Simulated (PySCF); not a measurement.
## NMR shielding calculation of SiHF$_{3}$

- system: SiHF$_{3}$
- method: GIAO PBE0/pcSseg-1 NMR shielding, non-relativistic, gas phase (PySCF 2.14.0)

The geometry comes from this level: GFN2-xTB. Figures and captions count atoms from 1; the log counts them from 0 in places.

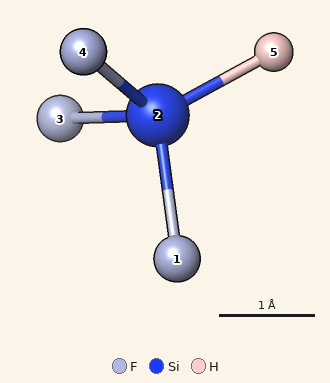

Fig. 1: The structure (ball-and-stick view, seen at a tilt; atoms are numbered from 1 in the order of the input). Bond lengths as drawn: F–Si 1.58 Å and H–Si 1.43 Å.

Results in brief

```tsv
quantity	value
outcome	converged
total energy	−589.366569 hartree
HOMO	−11.63 eV
LUMO	1.25 eV
dipole moment	2.00 D
isotropic shielding, F	315.9 to 316.0 ppm
isotropic shielding, Si	414.2 ppm
isotropic shielding, H	27.3 ppm
hardware	1 CPU thread, shared host
wall time	5.4 s
peak memory	0.35 GiB
```

Input file
```
{"job": {"kind": "nmr", "xc": "PBE0", "basis": "pcSseg-1"}, "charge": 0, "multiplicity": 1}
F     -0.445119     1.347650    -0.619989
Si    -0.010021     0.002009     0.084952
F     -0.820271    -1.137153    -0.651606
F      1.498395    -0.223314    -0.328507
H     -0.214362     0.013660     1.497966
```

The first line tells a small driver script what to run in PySCF; the rest is the geometry in Å.

Run as:
```bash
OMP_NUM_THREADS=1 python <driver script> task.json out
```

The program's output
```
coarse grid: 5504 points
cycle   1  E = -589.2190305100  dE =  3.609e-01  |g| = 8.346e-01  |ddm| = 2.089e+00
cycle   2  E = -589.1124117134  dE =  1.066e-01  |g| = 1.221e+00  |ddm| = 1.114e+00
cycle   3  E = -589.3269878669  dE = -2.146e-01  |g| = 2.182e-02  |ddm| = 6.430e-01
cycle   4  E = -589.3270531078  dE = -6.524e-05  |g| = 7.565e-03  |ddm| = 2.602e-02
cycle   5  E = -589.3270608838  dE = -7.776e-06  |g| = 3.821e-04  |ddm| = 6.091e-03
final grid: 52112 points
cycle   6  E = -589.3665688753  dE = -2.074e-05  |g| = 1.206e-03  |ddm| = 6.454e-03
cycle   7  E = -589.3665689758  dE = -1.005e-07  |g| = 5.230e-04  |ddm| = 7.245e-04
cycle   8  E = -589.3665689925  dE = -1.676e-08  |g| = 2.642e-04  |ddm| = 2.994e-04
cycle   9  E = -589.3665690021  dE = -9.558e-09  |g| = 3.289e-05  |ddm| = 1.331e-04
cycle  10  E = -589.3665690022  dE = -1.093e-10  |g| = 8.634e-06  |ddm| = 1.599e-05
```

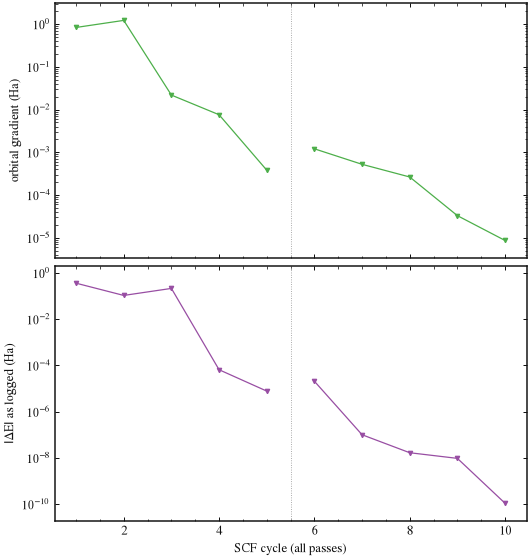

Fig. 2: Convergence of the self-consistent field: orbital gradient and size of the energy change against the SCF cycle. The dotted line marks the change from a coarse to the final integration grid. The first 5 cycles use a coarse grid, the final grid takes over at cycle 6, and the field converges after 10 cycles in all.

```
converged SCF energy = -589.3665690022

GIAO shielding tensors (ppm)
atom      isotropic    diamagn.    paramagn.     s11        s22        s33       span
  0 F      315.976     468.815    -152.839    259.609    286.352    401.967    142.358
  1 Si     414.214     877.015    -462.802    403.167    403.400    436.074     32.907
  2 F      315.946     468.825    -152.878    259.647    286.379    401.813    142.165
  3 F      316.043     468.809    -152.766    259.761    286.308    402.061    142.300
  4 H       27.294      28.706      -1.412     23.944     23.948     33.990     10.046
```

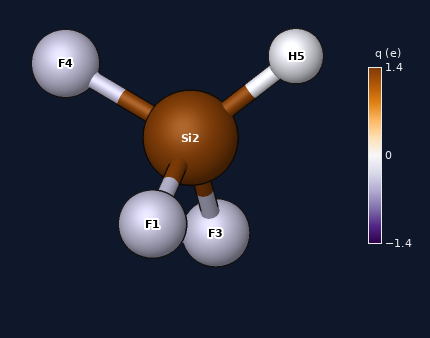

Fig. 3: Mulliken charges, as the colour of each atom (ball-and-stick view, seen at a tilt; atoms are numbered from 1 in the order of the input; Mulliken charges depend strongly on the basis). By element: F −0.40, Si +1.34 and H −0.14 e.

Hardware used: one thread of Arm Neoverse N1. The machine was shared with other jobs.
